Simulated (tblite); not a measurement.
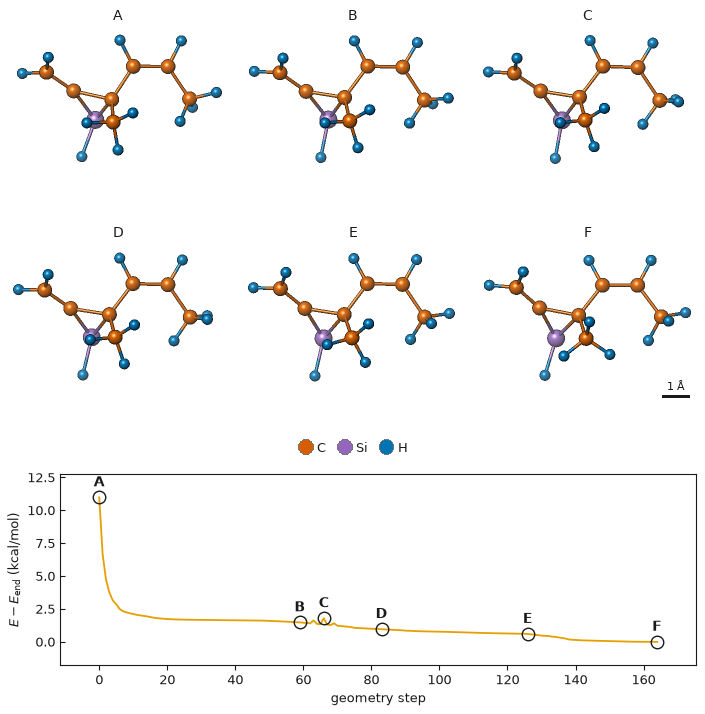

Frames of a relaxation of C7H11Si (multiplicity 2), marked on the history of the run. Style: ball-and-stick. Shown face on.

Computed with GFN2-xTB geometry optimisation, gas phase (tblite). 

What happens along the run?

After 164 geometry steps the energy has fallen by 11.0 kcal/mol. The largest move after the best rigid fit is that of an H atom, 1.16 Å. Largest moves by element: H 1.16 Å, Si 0.35 Å, C 0.24 Å. Among the contacts that change: C–Si 1.844 → 1.948 Å, C–H 1.127 → 1.087 Å, C–C 1.342 → 1.316 Å, C–C 1.495 → 1.470 Å. Among the angles between lasting bonds that change: C–C–H 114.6° → 122.2°, C–C–H 105.5° → 112.7°, H–C–H 122.7° → 116.0°. Among other motions, torsion angles change about C–C by about 65°, C–C by about 50°. The run took 1.1 s on 1 thread of Arm Neoverse V2, on a shared host. From step 0 to 59: an H atom moves most (0.37 Å), energy −9.50 kcal/mol. From step 59 to 66: an H atom moves most (0.34 Å), energy +0.31 kcal/mol. From step 66 to 83: H atoms move most (0.09 Å), energy −0.82 kcal/mol. From step 83 to 126: H atoms move most (0.50 Å), energy −0.37 kcal/mol. From step 126 to 164: H atoms move most (0.56 Å), energy −0.60 kcal/mol.

| step | E − E(0), kcal/mol |
| --- | --- |
| 0 | 0.00 |
| 1 | -4.32 |
| 2 | -6.27 |
| 3 | -7.24 |
| 4 | -7.84 |
| 5 | -8.12 |
| 6 | -8.48 |
| 7 | -8.65 |
| 8 | -8.74 |
| 9 | -8.81 |
| 10 | -8.88 |
| 18 | -9.21 |
| 26 | -9.30 |
| 34 | -9.33 |
| 42 | -9.35 |
| 51 | -9.40 |
| 59 | -9.50 |
| 67 | -9.68 |
| 75 | -9.92 |
| 83 | -10.01 |
| 91 | -10.14 |
| 99 | -10.20 |
| 107 | -10.27 |
| 115 | -10.32 |
| 123 | -10.35 |
| 132 | -10.53 |
| 140 | -10.84 |
| 148 | -10.91 |
| 156 | -10.97 |
| 164 | -10.98 |
